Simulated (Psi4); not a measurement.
# BNH4S (SMILES NBS) at SCAN/def2-SVP (Coulomb fitting set, sweep point 1)

What is the vertical singlet–triplet gap of BNH4S at SCAN/def2-SVP (Coulomb fitting set, sweep point 1)? 

The results are computed with Psi4 1.11.

4 further runs of the same task are left out: 4 that didn't finish.

### 1 The system as given

BNH4S has 7 atoms, charge 0, and is taken as a singlet. As SMILES, `NBS`. The coordinates come from a PBE0-D4/def2-TZVP relaxation. This is one conformer, not always the lowest.

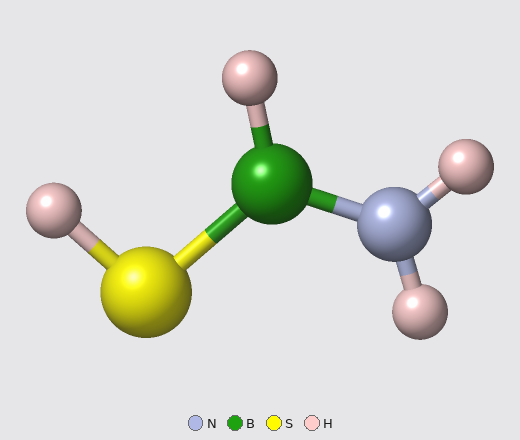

The structure, seen from a chosen angle (nitrogen light blue, boron green, sulfur yellow, hydrogen pink).

### 2 A single-point energy at SCAN/def2-SVP (Coulomb fitting set, sweep point 1)

Input file bh4ns.in:

```
memory 1600 mb

molecule m {
  N     -0.919200     0.393200    -0.612100
  B      0.157000     0.144300     0.234100
  S      1.088800    -1.407600     0.086000
  H     -1.235600    -0.240300    -1.326500
  H     -1.454400     1.241200    -0.555600
  H      0.466100     0.952200     1.056600
  H      1.958600    -1.151000     1.071800
  units angstrom
  symmetry c1
}

set basis def2-SVP
set reference rks
set puream true
set scf_type df
set dft_radial_points 99
set dft_spherical_points 590
set df_basis_scf def2-universal-jfit

energy_value, wavefunction = energy("scan", return_wfn=True)
```

Started as:

```bash
$ psi4 -n 1 bh4ns.in bh4ns.out
```

bh4ns.out:

```text
[...]
  Running in c1 symmetry.
[...]
  Nuclear repulsion =   89.580008286477721
[...]
  Multiplicity = 1
[...]
  Nalpha       = 16
  Nbeta        = 16
[...]
    Number of basis functions: 66
[...]
   @DF-RKS iter   1:  -479.77457377760174   -1.04041e-01   1.19198e-02 ADIIS/DIIS
[...]
   @DF-RKS iter   9:  -480.07601011684886   -3.39157e-08   3.67317e-07 DIIS
[...]
    Orbital Energies [Eh]
    ---------------------
    Doubly Occupied:
       1A    -88.491159     2A    -14.168412     3A     -7.844392
       4A     -6.643499     5A     -5.794404     6A     -5.790629
       7A     -5.787587     8A     -0.828966     9A     -0.686611
      10A     -0.487065    11A     -0.483556    12A     -0.371238
      13A     -0.363082    14A     -0.289611    15A     -0.276717
      16A     -0.222163
[...]
  @DF-RKS Final Energy:  -480.07601011684886
   => Energetics <=
    Nuclear Repulsion Energy =             89.5800082864777210
    One-Electron Energy =                -837.8105853034788879
    Two-Electron Energy =                 306.3319369739069771
    DFT Exchange-Correlation Energy =     -38.1773700737546378
    Empirical Dispersion Energy =           0.0000000000000000
    VV10 Nonlocal Energy =                  0.0000000000000000
    Total Energy =                       -480.0760101168488632
[...]
 Multipole Moments:
 ------------------------------------------------------------------------------------
     Multipole            Electronic (a.u.)      Nuclear  (a.u.)        Total (a.u.)
 ------------------------------------------------------------------------------------
 L = 1.  Multiply by 2.5417464519 to convert [e a0] to [Debye]
 Dipole X            :          0.9453272           -1.4484414           -0.5031142
 Dipole Y            :         -1.8485538            2.2905783            0.4420245
 Dipole Z            :         -0.3309774            0.1501570           -0.1808204
 Magnitude           :                                                    0.6936898
[...]
```

Run time: 12 s. Hardware: 1 thread of Intel Xeon 6975P-C (Granite Rapids), shared host; peak memory 1 GiB.

### 3 The triplet, same level

Input file calc.inp:

```
memory 1600 mb

molecule molecule1 {
  0 3
  N     -0.919200     0.393200    -0.612100
  B      0.157000     0.144300     0.234100
  S      1.088800    -1.407600     0.086000
  H     -1.235600    -0.240300    -1.326500
  H     -1.454400     1.241200    -0.555600
  H      0.466100     0.952200     1.056600
  H      1.958600    -1.151000     1.071800
  symmetry c1
}

set {
  basis                def2-SVP
  reference            uks
  puream               true
  scf_type             df
  dft_radial_points    99
  dft_spherical_points 590
  df_basis_scf         def2-universal-jfit
  maxiter              150
}

E, wfn = energy("scan", return_wfn=True)
print_variables()
```

Started as:

```bash
$ psi4 -n 1 calc.inp calc.out
```

calc.out:

```text
[...]
  Running in c1 symmetry.
[...]
  Nuclear repulsion =   89.580008286477721
[...]
  Multiplicity = 3
[...]
  Nalpha       = 17
  Nbeta        = 15
[...]
    Number of basis functions: 66
[...]
   @DF-UKS iter   1:  -479.43682304920139    2.33710e-01   1.33353e-02 ADIIS/DIIS
[...]
   @DF-UKS iter  14:  -479.87265160257539   -3.72631e-09   2.17520e-07 DIIS
[...]
   @S^2 Observed:                2.009225923E+00
[...]
    Orbital Energies [Eh]
    ---------------------
    Alpha Occupied:
       1A    -88.543085     2A    -14.212779     3A     -7.892914
       4A     -6.579158     5A     -5.843838     6A     -5.841316
       7A     -5.836387     8A     -0.866393     9A     -0.724269
      10A     -0.511210    11A     -0.500156    12A     -0.398043
      13A     -0.357950    14A     -0.341436    15A     -0.283704
      16A     -0.269238    17A     -0.027981
    Alpha Virtual:
      18A      0.004995    19A      0.061295    20A      0.095555
      21A      0.126893    22A      0.181277    23A      0.212589
      24A      0.244871    25A      0.299329    26A      0.311408
[...]
  @DF-UKS Final Energy:  -479.87265160257539
   => Energetics <=
    Nuclear Repulsion Energy =             89.5800082864777210
    One-Electron Energy =                -836.9745930289691387
    Two-Electron Energy =                 305.6766860826071479
    DFT Exchange-Correlation Energy =     -38.1547529426911822
    Empirical Dispersion Energy =           0.0000000000000000
    VV10 Nonlocal Energy =                  0.0000000000000000
    Total Energy =                       -479.8726516025753881
[...]
 Multipole Moments:
 ------------------------------------------------------------------------------------
     Multipole            Electronic (a.u.)      Nuclear  (a.u.)        Total (a.u.)
 ------------------------------------------------------------------------------------
 L = 1.  Multiply by 2.5417464519 to convert [e a0] to [Debye]
 Dipole X            :          0.9081586           -1.4484414           -0.5402828
 Dipole Y            :         -2.5266287            2.2905783           -0.2360505
 Dipole Z            :         -0.8127974            0.1501570           -0.6626404
 Magnitude           :                                                    0.8869710
[...]
```

Run time: 26 s. Hardware: 1 thread of Intel Xeon 6975P-C (Granite Rapids), shared host; peak memory 1 GiB.

### 4 Outcome

At SCAN/def2-SVP (Coulomb fitting set, sweep point 1):

| quantity | value |
| --- | --- |
| singlet: total energy | -480.07601 Eh |
| singlet: dipole moment | 1.76 D |
| singlet: HOMO energy | -6.05 eV |
| singlet: LUMO energy | 0.18 eV |
| singlet: HOMO–LUMO gap | 6.22 eV |
| triplet: total energy | -479.87265 Eh |
| triplet: dipole moment | 2.25 D |
| triplet: HOMO energy (highest over α and β) | -0.76 eV |
| triplet: ⟨S²⟩ | 2.009 |
| vertical energy of the triplet above the singlet | 5.534 eV |

**Reading.** At this shape the triplet lies 5.53 eV (534 kJ/mol) above the singlet.
